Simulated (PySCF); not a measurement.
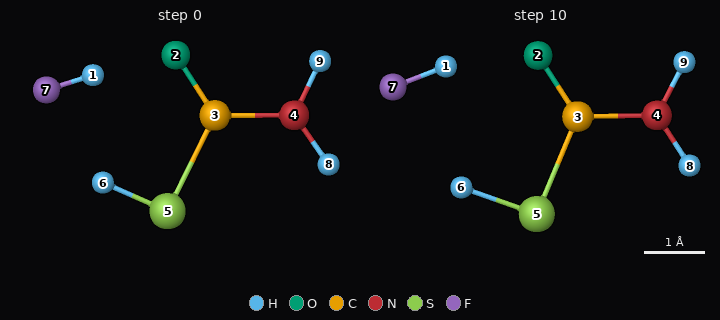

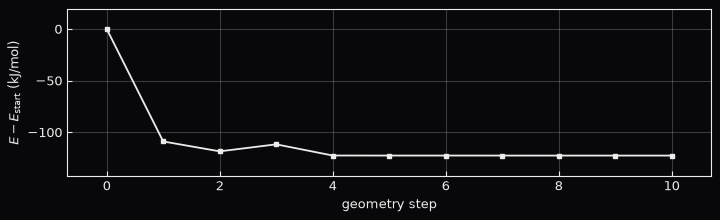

First and last geometry of a relaxation of CH4FNOS (started from a transition state, displaced along its imaginary mode), with the history of the run. The picture is a ball-and-stick view, seen face on.

These are results of PySCF 2.14.0, RKS PBE0-D4/def2-TZVP, density fitting, not measurements. 

Q: Read the history and describe the run.

A: It converged. The energy falls by 122.5 kJ/mol in 10 geometry steps. The atom that moves furthest after the best rigid fit is F7 (0.23 Å). Largest moves by element: F 0.23 Å, H 0.19 Å, S 0.16 Å, C 0.05 Å, N 0.05 Å, O 0.04 Å. Among the contacts that change: S5–H6 1.193 → 1.349 Å, H1–F7 0.825 → 0.959 Å, H1–O2 1.438 → 1.565 Å, C3–S5 1.793 → 1.774 Å. Among the angles between lasting bonds that change: O2–C3–S5 120.6° → 124.3°, N4–C3–S5 116.5° → 113.6°, C3–N4–H8 124.8° → 122.1°. The run took 2.7 min on 4 threads of Arm Neoverse V1, with other jobs on the host.

| step | E − E(0), kJ/mol |
| --- | --- |
| 0 | 0.00 |
| 1 | -108.85 |
| 2 | -118.43 |
| 3 | -111.65 |
| 4 | -122.47 |
| 5 | -122.51 |
| 6 | -122.51 |
| 7 | -122.52 |
| 8 | -122.53 |
| 9 | -122.53 |
| 10 | -122.53 |
